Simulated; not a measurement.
K8Li2Nb6O24: geometry relaxation (part 1 of 2)

- system: K8Li2Nb6O24 (defect cell, 40 atoms in the cell)
- method: DFT, PBEsol, PAW, plane waves

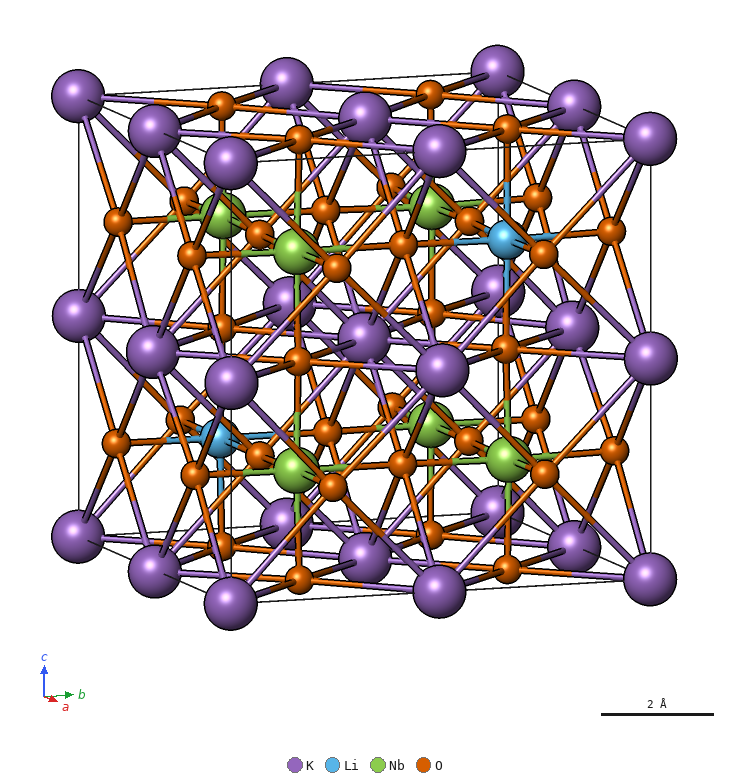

*The input geometry (ball-and-stick view of the cell of the calculation, seen slightly off an axis).*

## Input file
```yaml
crystal:
  lattice:
    - [7.972960, 0.000000, 0.000000]
    - [0.000000, 7.972960, 0.000000]
    - [0.000000, 0.000000, 7.972960]
  atoms:
    - { symbol: K, position: [0.001176, 0.998237, 0.000253] }
    - { symbol: K, position: [0.001340, 0.999885, 0.501400] }
    - { symbol: K, position: [0.995775, 0.497723, 0.999215] }
    - { symbol: K, position: [0.000486, 0.503124, 0.502100] }
    - { symbol: K, position: [0.500631, 0.999349, 0.997087] }
    - { symbol: K, position: [0.503681, 0.993581, 0.496277] }
    - { symbol: K, position: [0.503216, 0.500098, 0.998431] }
    - { symbol: K, position: [0.501524, 0.498818, 0.497680] }
    - { symbol: Li, position: [0.250315, 0.245467, 0.248425] }
    - { symbol: Li, position: [0.747127, 0.750178, 0.746336] }
    - { symbol: Nb, position: [0.246970, 0.254077, 0.752183] }
    - { symbol: Nb, position: [0.249587, 0.748953, 0.250884] }
    - { symbol: Nb, position: [0.253161, 0.749898, 0.746265] }
    - { symbol: Nb, position: [0.750732, 0.246013, 0.251270] }
    - { symbol: Nb, position: [0.751724, 0.245854, 0.748093] }
    - { symbol: Nb, position: [0.751034, 0.752132, 0.248161] }
    - { symbol: O, position: [0.249143, 0.250446, 0.001596] }
    - { symbol: O, position: [0.250714, 0.250733, 0.497711] }
    - { symbol: O, position: [0.250454, 0.747516, 0.000346] }
    - { symbol: O, position: [0.245822, 0.752728, 0.502977] }
    - { symbol: O, position: [0.752101, 0.252480, 0.002093] }
    - { symbol: O, position: [0.750382, 0.250221, 0.498134] }
    - { symbol: O, position: [0.751494, 0.748729, 0.998431] }
    - { symbol: O, position: [0.747422, 0.746310, 0.498519] }
    - { symbol: O, position: [0.000996, 0.241978, 0.251203] }
    - { symbol: O, position: [0.002611, 0.250568, 0.748172] }
    - { symbol: O, position: [0.998872, 0.748039, 0.252593] }
    - { symbol: O, position: [0.996137, 0.746367, 0.751195] }
    - { symbol: O, position: [0.497815, 0.250905, 0.245036] }
    - { symbol: O, position: [0.501772, 0.249198, 0.748480] }
    - { symbol: O, position: [0.498420, 0.749037, 0.251460] }
    - { symbol: O, position: [0.500340, 0.749714, 0.750897] }
    - { symbol: O, position: [0.249426, 0.999211, 0.249522] }
    - { symbol: O, position: [0.250622, 0.002822, 0.752155] }
    - { symbol: O, position: [0.256024, 0.500505, 0.248928] }
    - { symbol: O, position: [0.247373, 0.498949, 0.750684] }
    - { symbol: O, position: [0.746978, 0.005955, 0.252823] }
    - { symbol: O, position: [0.748600, 0.997828, 0.751836] }
    - { symbol: O, position: [0.748733, 0.499540, 0.251214] }
    - { symbol: O, position: [0.747871, 0.502041, 0.748791] }
  symmetry: { detect: false }
kpoints:
  mp_grid: { grid: [1, 1, 1], shift: [0.25, 0.25, 0.25] }
hamiltonian:
  xc: pbesol
scf:
  occupations: { method: fermi_dirac, width: 0.01 }
relax:
  f_tol: 0.03
  max_steps: 80
  escape_saddle: false
  adjacent_minimum: "off"
output:
  forces: true
  eigenvalues: true
  populations: true
```

Run on 8 threads of Intel Xeon @ 2.90GHz, 14 GiB of memory available, shared host.

Run as:
```bash
dft run in.yaml --threads 8 --pin off --max-ram 13300MiB --runs-dir r --events-out ev --progress --plain
```

## Output
```
Pseudopotentials: kind: paw
Functional definition: PBEsol
  exchange = pbesol_x
  correlation = pbesol_c
Crystal: 40 atoms, lattice volume = 506.826 Å³
Basis set: ecut = 420 eV, 9843 PW (Γ), exchange–correlation on 108×108×108 points (8 copies of the dense FFT grid, shifted against one another)
Bands: 190, of which v1, the nominal top of the filled ones, is band 150 counted from 1 (149 counted from 0)
Symmetry: 1 space group operations
k-points: 1
Non-local potential: K, projectors of the file, l = 0: 3, l = 1: 2, l = 2: 2
Non-local potential: Li, projectors of the file, l = 0: 3, l = 1: 2, l = 2: 1
Non-local potential: Nb, projectors of the file, l = 0: 3, l = 1: 2, l = 2: 2, l = 3: 1
Non-local potential: O, projectors of the file, l = 0: 2, l = 1: 2, l = 2: 1
PAW form: soft (Blöchl's): semilocal exchange-correlation on the pseudo side does not see the compensation charge
PAW frozen core: K, regenerated for the run's functional, and the local potential with it (the file was generated under x = pbe(κ = 0.804, μ = 0.2195149727645171), c = pbe(β = 0.06672455060314922))
PAW frozen core: Nb, regenerated for the run's functional, and the local potential with it (the file was generated under x = pbe(κ = 0.804, μ = 0.2195149727645171), c = pbe(β = 0.06672455060314922))
PAW frozen core: O, regenerated for the run's functional, and the local potential with it (the file was generated under x = pbe(κ = 0.804, μ = 0.2195149727645171), c = pbe(β = 0.06672455060314922))
PAW one-centre angular grid: K, 110 points (default); XC on 64 Gauss nodes
PAW one-centre angular grid: Li, 110 points (default); XC on 64 Gauss nodes
PAW one-centre angular grid: Nb, 590 points (default); XC on 64 Gauss nodes
PAW one-centre angular grid: O, 110 points (default); XC on 64 Gauss nodes
Initial density: superposition of atomic densities (neutral atoms: chi_scale 0, normalization atom), corrected by the library's trained network
Initial wavefunctions: pseudopotential atomic-orbital guess
Functional: x = pbesol(κ = 0.804, μ = 0.12345679012345678), c = pbesol(β = 0.046)
SCF iter   1: F=—  HF=-52984.240186 eV  |F-HF|=—  |Δ(HF+E_count)|=         —  Δρ=2.58e-2  dr2=3.52e0  ethr=1.77e-3  ⟨swp⟩=7.0  Hψ=752  notcnv=0  defer=4
preconditioner: auto → LDOS  [metal: Δε(μ)=0.022 eV  Ē_g=12.274 eV  σ=0.010 eV  W_gap=0.50  n_scr=146 (ndim 8)  ℏωp=25.1 eV  f_vac=0.013  D(μ)=99.64/eV (n_scr^D=1838)  β→1.0]
SCF iter   2: F=—  HF=-52983.936596 eV  |F-HF|=—  |Δ(HF+E_count)|=   3.04e-1  Δρ=3.61e-2  dr2=4.35e0  ethr=1.17e-3  ⟨swp⟩=2.0  Hψ=294  notcnv=0  defer=30
preconditioner: auto → Kerker (q_TF=auto, 2.500 Å⁻¹)  [metal: Δε(μ)=0.008 eV  Ē_g=12.441 eV  σ=0.010 eV  W_gap=0.20  n_scr=146 (ndim 8)  ℏωp=25.1 eV  f_vac=0.008  D(μ)=222.23/eV (n_scr^D=6030)  β→0.5]
SCF iter   3: F=—  HF=-52984.025819 eV  |F-HF|=—  |Δ(HF+E_count)|=   8.92e-2  Δρ=4.41e-2  dr2=2.04e1  ethr=1.17e-3  ⟨swp⟩=2.0  Hψ=162  notcnv=0  defer=30  recentre
SCF iter   4: F=—  HF=-52983.783593 eV  |F-HF|=—  |Δ(HF+E_count)|=   2.42e-1  Δρ=9.03e-3  dr2=3.19e-1  ethr=1.17e-3  ⟨swp⟩=1.0  Hψ=160  notcnv=0  defer=30
SCF iter   5: F=—  HF=-52983.768996 eV  |F-HF|=—  |Δ(HF+E_count)|=   1.46e-2  Δρ=5.08e-3  dr2=2.26e-1  ethr=1.06e-4  ⟨swp⟩=2.0  Hψ=224  notcnv=0  defer=30
SCF iter   6: F=—  HF=-52983.765882 eV  |F-HF|=—  |Δ(HF+E_count)|=   3.11e-3  Δρ=7.87e-3  dr2=3.09e-1  ethr=7.54e-5  ⟨swp⟩=1.0  Hψ=160  notcnv=0  defer=30
SCF iter   7: F=—  HF=-52983.753075 eV  |F-HF|=—  |Δ(HF+E_count)|=   1.28e-2  Δρ=3.10e-3  dr2=5.92e-2  ethr=7.54e-5  ⟨swp⟩=1.0  Hψ=160  notcnv=0  defer=30
SCF iter   8: F=—  HF=-52983.749524 eV  |F-HF|=—  |Δ(HF+E_count)|=   3.55e-3  Δρ=1.16e-3  dr2=1.63e-2  ethr=1.97e-5  ⟨swp⟩=1.0  Hψ=160  notcnv=0  defer=30
SCF iter   9: F=—  HF=-52983.751738 eV  |F-HF|=—  |Δ(HF+E_count)|=   2.21e-3  Δρ=1.05e-3  dr2=5.93e-3  ethr=5.45e-6  ⟨swp⟩=1.0  Hψ=160  notcnv=0  defer=30
SCF iter  10: F=—  HF=-52983.751473 eV  |F-HF|=—  |Δ(HF+E_count)|=   2.66e-4  Δρ=5.09e-4  dr2=1.02e-3  ethr=1.98e-6  ⟨swp⟩=1.0  Hψ=160  notcnv=0  defer=30
SCF iter  11: F=—  HF=-52983.751419 eV  |F-HF|=—  |Δ(HF+E_count)|=   5.35e-5  Δρ=2.39e-4  dr2=4.61e-4  ethr=3.40e-7  ⟨swp⟩=1.0  Hψ=160  notcnv=0  defer=30
SCF iter  12: F=—  HF=-52983.751414 eV  |F-HF|=—  |Δ(HF+E_count)|=   5.03e-6  Δρ=2.52e-4  dr2=3.61e-4  ethr=1.54e-7  ⟨swp⟩=1.0  Hψ=160  notcnv=0  defer=30
SCF iter  13: F=—  HF=-52983.751404 eV  |F-HF|=—  |Δ(HF+E_count)|=   9.61e-6  Δρ=1.29e-4  dr2=7.73e-5  ethr=1.20e-7  ⟨swp⟩=1.0  Hψ=160  notcnv=0  defer=30
SCF iter  14: F=-52983.751391 eV  HF=-52983.751401 eV  |F-HF|=9.78e-6  |Δ(HF+E_count)|=   3.81e-6  Δρ=4.02e-5  dr2=1.22e-5  ethr=7.50e-9  ⟨swp⟩=9.0  Hψ=846  notcnv=0
SCF 1 converged in 14 iterations: F = -52983.751391 eV  dr2 = 1.22e-5
  greatest PAW one-centre occupation: 1.000 electrons in one spin orbital (limit 2), on the Li atom at site 9 (counted from 0), in its partial waves of l = 0
relax step   1: F+E_penalty+E_count = -52983.75139088 eV  Δ(F+E_penalty+E_count) = +0.000e0 eV  max|allowed force component| = 1.909e0 eV/Å  Δτ_max = 0.0000 Å  (14 SCF iters, dr2 threshold 2.25e-5 eV, accepted)
Initial density: handed on by an earlier stage of this run
Initial wavefunctions: those handed on with the density
SCF iter   1: F=—  HF=-52985.163189 eV  |F-HF|=—  |Δ(HF+E_count)|=         —  Δρ=4.37e-2  dr2=2.36e1  ethr=3.10e-3  ⟨swp⟩=3.0  Hψ=353  notcnv=0  defer=29
preconditioner: auto → Kerker (q_TF=auto, 2.500 Å⁻¹)  [metal: Δε(μ)=0.011 eV  Ē_g=12.539 eV  σ=0.010 eV  W_gap=0.28  n_scr=146 (ndim 8)  ℏωp=25.1 eV  f_vac=0.008  D(μ)=110.37/eV (n_scr^D=2102)]
SCF iter   2: F=—  HF=-52984.900085 eV  |F-HF|=—  |Δ(HF+E_count)|=   2.63e-1  Δρ=4.45e-2  dr2=2.00e1  ethr=3.10e-3  ⟨swp⟩=2.0  Hψ=220  notcnv=0  defer=30
preconditioner: auto → Resta (q_TF=auto, 2.500 Å⁻¹)  ε∞=5.0  [insulator: Δε(μ)=0.023 eV  Ē_g=12.540 eV  σ=0.010 eV  W_gap=0.52  n_scr=146 (ndim 8)  ℏωp=25.1 eV  f_vac=0.008  D(μ)=87.90/eV (n_scr^D=1502)  ε∞_Penn≈5.0]
SCF iter   3: F=—  HF=-52984.700367 eV  |F-HF|=—  |Δ(HF+E_count)|=   2.00e-1  Δρ=1.33e-2  dr2=1.68e0  ethr=3.10e-3  ⟨swp⟩=1.0  Hψ=160  notcnv=0  defer=30
SCF iter   4: F=—  HF=-52984.642259 eV  |F-HF|=—  |Δ(HF+E_count)|=   5.81e-2  Δρ=7.80e-3  dr2=2.34e-1  ethr=5.62e-4  ⟨swp⟩=1.0  Hψ=160  notcnv=0  defer=30
relax step   2: F+E_penalty+E_count = -52984.62678430 eV  Δ(F+E_penalty+E_count) = -8.754e-1 eV  max|allowed force component| = 8.339e-1 eV/Å  Δτ_max = 0.1521 Å  (12 SCF iters, dr2 threshold 1.00e-4 eV, accepted)
preconditioner: auto → Kerker (q_TF=auto, 2.500 Å⁻¹)  [metal: Δε(μ)=0.016 eV  Ē_g=12.668 eV  σ=0.010 eV  W_gap=0.38  n_scr=146 (ndim 8)  ℏωp=25.1 eV  f_vac=0.009  D(μ)=107.49/eV (n_scr^D=2006)]
relax step   3: F+E_penalty+E_count = -52984.88639918 eV  Δ(F+E_penalty+E_count) = -2.596e-1 eV  max|allowed force component| = 2.677e-1 eV/Å  Δτ_max = 0.1796 Å  (12 SCF iters, dr2 threshold 4.35e-5 eV, accepted)
preconditioner: auto → Kerker (q_TF=auto, 2.500 Å⁻¹)  [metal: Δε(μ)=0.011 eV  Ē_g=12.669 eV  σ=0.010 eV  W_gap=0.27  n_scr=146 (ndim 8)  ℏωp=25.1 eV  f_vac=0.009  D(μ)=107.76/eV (n_scr^D=2006)]
relax step   4: F+E_penalty+E_count = -52984.82475374 eV  Δ(F+E_penalty+E_count) = +6.165e-2 eV  max|allowed force component| = 6.669e-1 eV/Å  Δτ_max = 0.1390 Å  (13 SCF iters, dr2 threshold 7.39e-6 eV, rejected (line search))
preconditioner: auto → Resta (q_TF=auto, 2.500 Å⁻¹)  ε∞=4.9  [insulator: Δε(μ)=0.027 eV  Ē_g=12.678 eV  σ=0.010 eV  W_gap=0.58  n_scr=146 (ndim 8)  ℏωp=25.1 eV  f_vac=0.009  D(μ)=92.15/eV (n_scr^D=1574)  ε∞_Penn≈4.9]
relax step   5: F+E_penalty+E_count = -52984.93131547 eV  Δ(F+E_penalty+E_count) = -4.492e-2 eV  max|allowed force component| = 9.592e-2 eV/Å  Δτ_max = 0.0695 Å  (17 SCF iters, accepted)
preconditioner: auto → Kerker (q_TF=auto, 2.500 Å⁻¹)  [metal: Δε(μ)=0.017 eV  Ē_g=12.574 eV  σ=0.010 eV  W_gap=0.38  n_scr=146 (ndim 8)  ℏωp=25.1 eV  f_vac=0.009  D(μ)=199.14/eV (n_scr^D=5136)]
preconditioner: auto → Resta (q_TF=auto, 2.500 Å⁻¹)  ε∞=5.0  [insulator: Δε(μ)=0.026 eV  Ē_g=12.575 eV  σ=0.010 eV  W_gap=0.52  n_scr=146 (ndim 8)  ℏωp=25.1 eV  f_vac=0.009  D(μ)=178.31/eV (n_scr^D=4384)  ε∞_Penn≈5.0]
relax step   6: F+E_penalty+E_count = -52984.93369719 eV  Δ(F+E_penalty+E_count) = -2.382e-3 eV  max|allowed force component| = 6.566e-2 eV/Å  Δτ_max = 0.0561 Å  (11 SCF iters, dr2 threshold 9.49e-7 eV, accepted)
preconditioner: auto → Resta (q_TF=auto, 2.500 Å⁻¹)  ε∞=5.0  [insulator: Δε(μ)=0.035 eV  Ē_g=12.567 eV  σ=0.010 eV  W_gap=0.58  n_scr=146 (ndim 8)  ℏωp=25.1 eV  f_vac=0.009  D(μ)=160.93/eV (n_scr^D=3742)  ε∞_Penn≈5.0]
relax step   7: F+E_penalty+E_count = -52984.94236224 eV  Δ(F+E_penalty+E_count) = -8.665e-3 eV  max|allowed force component| = 4.250e-2 eV/Å  Δτ_max = 0.0242 Å  (13 SCF iters, accepted)
preconditioner: auto → Resta (q_TF=auto, 2.500 Å⁻¹)  ε∞=5.0  [insulator: Δε(μ)=0.033 eV  Ē_g=12.570 eV  σ=0.010 eV  W_gap=0.58  n_scr=146 (ndim 8)  ℏωp=25.1 eV  f_vac=0.009  D(μ)=167.95/eV (n_scr^D=3910)  ε∞_Penn≈5.0]
SCF iter   7: F=—  HF=-52984.939194 eV  |F-HF|=—  |Δ(HF+E_count)|=   1.39e-5  Δρ=7.50e-5  dr2=5.30e-5  ethr=8.36e-8  ⟨swp⟩=1.0  Hψ=160  notcnv=0  defer=30
SCF iter   8: F=—  HF=-52984.942701 eV  |F-HF|=—  |Δ(HF+E_count)|=   3.51e-3  Δρ=3.63e-5  dr2=7.27e-6  ethr=1.77e-8  ⟨swp⟩=2.0  Hψ=302  notcnv=0  defer=30
SCF iter   9: F=—  HF=-52984.942701 eV  |F-HF|=—  |Δ(HF+E_count)|=   1.36e-7  Δρ=1.67e-5  dr2=1.76e-6  ethr=2.42e-9  ⟨swp⟩=1.0  Hψ=160  notcnv=0  defer=30
SCF iter  10: F=—  HF=-52984.942701 eV  |F-HF|=—  |Δ(HF+E_count)|=   2.81e-9  Δρ=7.45e-6  dr2=3.63e-7  ethr=5.88e-10  ⟨swp⟩=1.0  Hψ=160  notcnv=0  defer=30
SCF iter  11: F=-52984.942701 eV  HF=-52984.942701 eV  |F-HF|=5.09e-8  |Δ(HF+E_count)|=   1.07e-8  Δρ=4.18e-6  dr2=7.12e-8  ethr=3.33e-11  ⟨swp⟩=10.0  Hψ=696  notcnv=0
SCF 8 converged in 11 iterations: F = -52984.942701 eV  dr2 = 7.12e-8
  greatest PAW one-centre occupation: 1.000 electrons in one spin orbital (limit 2), on the Li atom at site 8 (counted from 0), in its partial waves of l = 0
relax step   8: F+E_penalty+E_count = -52984.94270085 eV  Δ(F+E_penalty+E_count) = -3.386e-4 eV  max|allowed force component| = 4.568e-2 eV/Å  Δτ_max = 0.0060 Å  (11 SCF iters, accepted)
```

Cost: the PBEsol relaxation behind this (40 atoms in its input) took 31 s of wall time on 8 threads of Intel Xeon Platinum 8375C. The machine was shared with other jobs. The program was a development build.
